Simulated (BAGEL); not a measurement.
# singlet AlNH3O+: a chain of runs

Wanted: the energy (singlet AlNH3O+, HF/def2-SVP), then a single-point energy (doublet AlNH3O, NEVPT2(3,3)/def2-SVP), then a single-point energy (doublet AlNH3O, CASPT2(3,3)/def2-SVP) of AlH3NO. 

Program for the calculation: BAGEL 1.2.2.

## Step 1: The molecule

The species is AlNH3O+ (6 atoms), meant as a singlet with charge +1. As SMILES of the parent species, `[NH2][Al][OH]`. The O3–H6 distance was set to 1.290 Å, away from the relaxed value. That shape belongs to the parent species and isn't relaxed for this state.

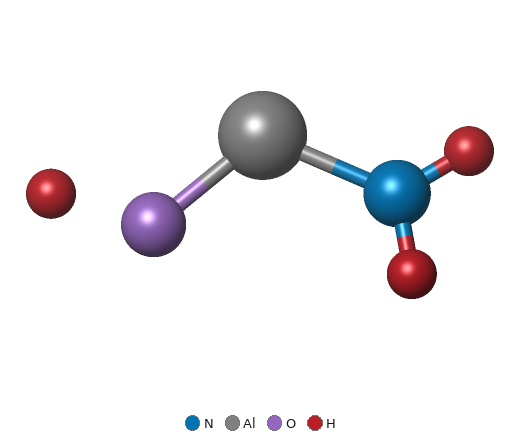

The structure, seen from a chosen angle (nitrogen blue, aluminium grey, oxygen purple, hydrogen red).

## Step 2: A single-point energy at HF/def2-SVP (density fitting with svp-jkfit) (run 1)

The input, calc.json:

```json
{ "bagel" : [

{
  "title" : "molecule",
  "basis" : "svp",
  "df_basis" : "svp-jkfit",
  "angstrom" : true,
  "geometry" : [
    { "atom" : "N", "xyz" : [      -1.207989,       0.207507,      -0.934278 ] },
    { "atom" : "Al", "xyz" : [       0.311111,       0.568607,      -0.102778 ] },
    { "atom" : "O", "xyz" : [       0.910011,      -0.651193,       0.927722 ] },
    { "atom" : "H", "xyz" : [      -1.718389,      -0.656293,      -0.830678 ] },
    { "atom" : "H", "xyz" : [      -1.678789,       0.828907,      -1.570278 ] },
    { "atom" : "H", "xyz" : [       2.005700,      -0.525100,       1.596800 ] }
  ]
},

{ "title" : "hf", "charge" : 1 },

{ "title" : "print", "file" : "orbitals.molden", "orbitals" : true }

]}
```

The run is started by

```bash
$ BAGEL_NUM_THREADS=1 BAGEL calc.json > calc.out
```

The program printed:

```text
* using 1 threads per process

  ===============================================================
  ===============================================================

  *** Geometry ***

  { "atom" : "N", "xyz" : [     -2.282768,      0.392131,     -1.765530 ] },
  { "atom" : "Al", "xyz" : [      0.587915,      1.074512,     -0.194222 ] },
  { "atom" : "O", "xyz" : [      1.719672,     -1.230576,      1.753141 ] },
  { "atom" : "H", "xyz" : [     -3.247285,     -1.240214,     -1.569754 ] },
  { "atom" : "H", "xyz" : [     -3.172451,      1.566407,     -2.967395 ] },
  { "atom" : "H", "xyz" : [      3.790224,     -0.992295,      3.017515 ] },

  Number of auxiliary basis functions:      336

  Since a DF basis is specified, we compute 2- and 3-index integrals:
    o Being stored without compression. Storage requirement is 0.010 GB

  Number of basis functions:       61
  Number of electrons      :       31

    * METHOD: MOLECULE                             0.06

  *** RHF ***

  === Nuclear Repulsion ===
    92.1900648078

      * DIIS with orbital gradients will be used.

  === RHF iteration (svp) ===
      0       -372.22563370          0.03179031           0.01
      1       -372.32544810          0.02730624           0.01
      2       -372.50259934          0.00301821           0.01
      3       -372.50477246          0.00114997           0.01
      4       -372.50528528          0.00026024           0.01
      5       -372.50532294          0.00007402           0.01
      6       -372.50532790          0.00001824           0.01
      7       -372.50532819          0.00000468           0.01
      8       -372.50532821          0.00000169           0.01
      9       -372.50532821          0.00000087           0.01
     10       -372.50532821          0.00000038           0.01
     11       -372.50532821          0.00000010           0.01
     12       -372.50532821          0.00000004           0.01
     13       -372.50532821          0.00000002           0.01
     14       -372.50532821          0.00000001           0.01
    * SCF iteration converged.

    * Permanent dipole moment:
           (   -1.238480,    -2.009501,     0.206857) a.u.

    * METHOD: HF                                   0.23

    * METHOD: PRINT                                0.01

  ===============================================================
```

It took 0.48 s on 1 thread of AMD EPYC 9R45 (Zen 5), shared host; peak memory 0.15 GiB.

## Step 3: Doublet neutral AlNH3O: a single-point energy at NEVPT2(3,3)/def2-SVP (density fitting with svp-jkfit) (run 2)

The input, nevpt2.json:

```json
{ "bagel" : [

{
  "title" : "molecule",
  "basis" : "svp",
  "df_basis" : "svp-jkfit",
  "angstrom" : true,
  "geometry" : [
    { "atom" : "N", "xyz" : [      -1.207989,       0.207507,      -0.934278 ] },
    { "atom" : "Al", "xyz" : [       0.311111,       0.568607,      -0.102778 ] },
    { "atom" : "O", "xyz" : [       0.910011,      -0.651193,       0.927722 ] },
    { "atom" : "H", "xyz" : [      -1.718389,      -0.656293,      -0.830678 ] },
    { "atom" : "H", "xyz" : [      -1.678789,       0.828907,      -1.570278 ] },
    { "atom" : "H", "xyz" : [       2.005700,      -0.525100,       1.596800 ] }
  ]
},

{
  "title" : "hf",
  "charge" : 1
},

{
  "title" : "casscf",
  "nstate" : 1,
  "nact" : 3,
  "nclosed" : 14,
  "nspin" : 1,
  "active" : [11, 16, 18],
  "maxiter" : 200,
  "natocc" : true
},

{
  "title" : "nevpt2",
  "nstate" : 1,
  "nact" : 3,
  "nclosed" : 14,
  "nspin" : 1,
  "active" : [11, 16, 18],
  "maxiter" : 200,
  "natocc" : true,
  "ncore" : 7
},

{
  "title" : "print",
  "file" : "orbitals.molden",
  "orbitals" : true
}

]}
```

The run is started by

```bash
$ BAGEL_NUM_THREADS=1 BAGEL nevpt2.json > nevpt2.out
```

The program printed:

```text
* using 1 threads per process

  ===============================================================
  ===============================================================

  *** Geometry ***

  { "atom" : "N", "xyz" : [     -2.282768,      0.392131,     -1.765530 ] },
  { "atom" : "Al", "xyz" : [      0.587915,      1.074512,     -0.194222 ] },
  { "atom" : "O", "xyz" : [      1.719672,     -1.230576,      1.753141 ] },
  { "atom" : "H", "xyz" : [     -3.247285,     -1.240214,     -1.569754 ] },
  { "atom" : "H", "xyz" : [     -3.172451,      1.566407,     -2.967395 ] },
  { "atom" : "H", "xyz" : [      3.790224,     -0.992295,      3.017515 ] },

  Number of auxiliary basis functions:      336

  Since a DF basis is specified, we compute 2- and 3-index integrals:
    o Being stored without compression. Storage requirement is 0.010 GB

  Number of basis functions:       61
  Number of electrons      :       31

    * METHOD: MOLECULE                             0.06

  *** RHF ***

  === Nuclear Repulsion ===
    92.1900648078

      * DIIS with orbital gradients will be used.

  === RHF iteration (svp) ===
      0       -372.22563370          0.03179031           0.01
      1       -372.32544810          0.02730624           0.01
      2       -372.50259934          0.00301821           0.01
[... 11 lines of this table left out ...]
     14       -372.50532821          0.00000001           0.01
    * SCF iteration converged.

    * Permanent dipole moment:
           (   -1.238480,    -2.009501,     0.206857) a.u.

    * METHOD: HF                                   0.21

  ---------------------------
      CASSCF calculation
  ---------------------------

    ==== Active orbitals : =====
         Orbital 11
         Orbital 16
         Orbital 18
    ============================

    * nstate   :      1
    * nclosed  :     14
    * nact     :      3
    * nvirt    :     44
  === CASSCF iteration (svp) ===

    * Using the second-order algorithm

      0  0      -372.76597364     1.37e-02      0.00

      1  0      -372.78794560     1.47e-03      0.06
[... 29 lines of this table left out ...]
     16  0      -372.82023312     3.83e-09      0.05

    * Second-order optimization converged. *

     guess   0:   closed 1..                  open .1.

  === FCI iteration ===

      0  0      -372.78307840     6.75e-02      0.00
      1  0      -372.81974907     6.30e-03      0.00
      2  0      -372.82023183     3.34e-04      0.00
[... 4 lines of this table left out ...]
      7  0 *    -372.82023312     9.53e-16      0.00

     * ci vector, state   0, <S^2> = 0.7500
       2a.     0.9835004473
       .a2     0.1803768997

    * METHOD: CASSCF                               1.00

    * freezing 7 orbitals

  === DF-NEVPT2 calculation ===

    * 3-index integral transformation done
    * assembly done

      NEVPT2 correlation energy:   -0.3851113547      0.04

          (+0)     -0.2843725841
          (+0)'    -0.0351231145
          (+1)     -0.0138919583
          (+1)'    -0.0009823333
          (+2)     -0.0006689942
          (-1)     -0.0436767798
          (-1)'    -0.0006959245
          (-2)     -0.0056996660

      NEVPT2 total energy:       -373.2053444767

    * METHOD: NEVPT2                               0.07

    * METHOD: PRINT                                0.01

  ===============================================================
```

It took 1.5 s on 1 thread of AMD EPYC 9R45 (Zen 5), shared host; peak memory 0.15 GiB.

## Step 4: Doublet neutral AlNH3O: the energy at CASPT2(3,3)/def2-SVP (density fitting with svp-jkfit) (run 3)

The input, caspt2.json:

```json
{ "bagel" : [

{
  "title" : "molecule",
  "basis" : "svp",
  "df_basis" : "svp-jkfit",
  "angstrom" : true,
  "geometry" : [
    { "atom" : "N", "xyz" : [   -1.207989,    0.207507,   -0.934278 ] },
    { "atom" : "Al", "xyz" : [    0.311111,    0.568607,   -0.102778 ] },
    { "atom" : "O", "xyz" : [    0.910011,   -0.651193,    0.927722 ] },
    { "atom" : "H", "xyz" : [   -1.718389,   -0.656293,   -0.830678 ] },
    { "atom" : "H", "xyz" : [   -1.678789,    0.828907,   -1.570278 ] },
    { "atom" : "H", "xyz" : [    2.005700,   -0.525100,    1.596800 ] }
  ]
},
{ "title" : "hf", "charge" : 1 },
{ "title" : "casscf", "nstate" : 1, "nact" : 3, "nclosed" : 14, "nspin" : 1, "active" : [11, 16, 18], "maxiter" : 200, "natocc" : true },
{ "title" : "print", "file" : "orbitals.molden", "orbitals" : true },
{ "title" : "smith", "method" : "caspt2", "ms" : true, "xms" : true, "sssr" : true, "shift" : 0.2, "shift_imag" : true, "ncore" : 7 }

]}
```

The run is started by

```bash
$ BAGEL_NUM_THREADS=1 BAGEL caspt2.json > caspt2.out
```

The program printed:

```text
* using 1 threads per process

  ===============================================================
  ===============================================================

  *** Geometry ***

  { "atom" : "N", "xyz" : [     -2.282768,      0.392131,     -1.765530 ] },
  { "atom" : "Al", "xyz" : [      0.587915,      1.074512,     -0.194222 ] },
  { "atom" : "O", "xyz" : [      1.719672,     -1.230576,      1.753141 ] },
  { "atom" : "H", "xyz" : [     -3.247285,     -1.240214,     -1.569754 ] },
  { "atom" : "H", "xyz" : [     -3.172451,      1.566407,     -2.967395 ] },
  { "atom" : "H", "xyz" : [      3.790224,     -0.992295,      3.017515 ] },

  Number of auxiliary basis functions:      336

  Since a DF basis is specified, we compute 2- and 3-index integrals:
    o Being stored without compression. Storage requirement is 0.010 GB

  Number of basis functions:       61
  Number of electrons      :       31

    * METHOD: MOLECULE                             0.06

  *** RHF ***

  === Nuclear Repulsion ===
    92.1900648078

[... 8 lines left out ...]
    * SCF iteration converged.
[... 1 line left out ...]
    * Permanent dipole moment:
[... 28 lines left out ...]
    * Second-order optimization converged. *
[... 11 lines left out ...]
     * ci vector, state   0, <S^2> = 0.7500
[... 16 lines left out ...]
    * Zeroth order energy : state  0       -1.1986811784
[... 3 lines left out ...]
      -------------------------------------------  CASPT2 iteration  ---------------------------------------------------
       #      aibj      arbs      arbi      airj      risj      airs      arst      rist         Etot      error   time
      ------------------------------------------------------------------------------------------------------------------

       0  -0.28374  -0.00674  -0.04456  -0.01463  -0.00084  -0.03174  -0.00072  -0.00096   -0.3839192  0.0024521   0.02
       1  -0.28391  -0.00678  -0.04472  -0.01472  -0.00089  -0.03229  -0.00074  -0.00101   -0.3850601  0.0003731   0.01
       2  -0.28392  -0.00679  -0.04468  -0.01472  -0.00090  -0.03233  -0.00075  -0.00102   -0.3850949  0.0000823   0.02
       3  -0.28392  -0.00679  -0.04468  -0.01471  -0.00090  -0.03233  -0.00075  -0.00102   -0.3850963  0.0000158   0.02
       4  -0.28392  -0.00679  -0.04468  -0.01471  -0.00090  -0.03233  -0.00075  -0.00102   -0.3850964  0.0000031   0.02
       5  -0.28392  -0.00679  -0.04468  -0.01471  -0.00090  -0.03233  -0.00075  -0.00102   -0.3850964  0.0000007   0.02

      ------------------------------------------------------------------------------------------------------------------

    * CASPT2 energy : state  0     -373.2071689040
        w/o shift correction       -373.2053294834
        reference weight              0.8940258997

    * METHOD: SMITH                                0.14

  ===============================================================
```

It took 1.7 s on 1 thread of AMD EPYC 9R45 (Zen 5), shared host; peak memory 0.15 GiB.

## Step 5: Outcome

```
                                   quantity          value
           run 1, HF/def2-SVP: total energy  -372.50533 Eh
            run 1, HF/def2-SVP: HOMO energy      -16.41 eV
            run 1, HF/def2-SVP: LUMO energy       -7.02 eV
          run 1, HF/def2-SVP: HOMO–LUMO gap        9.39 eV
doublet neutral AlNH3O, run 2: total energy  -373.20534 Eh
doublet neutral AlNH3O, run 3: total energy  -373.20717 Eh
```
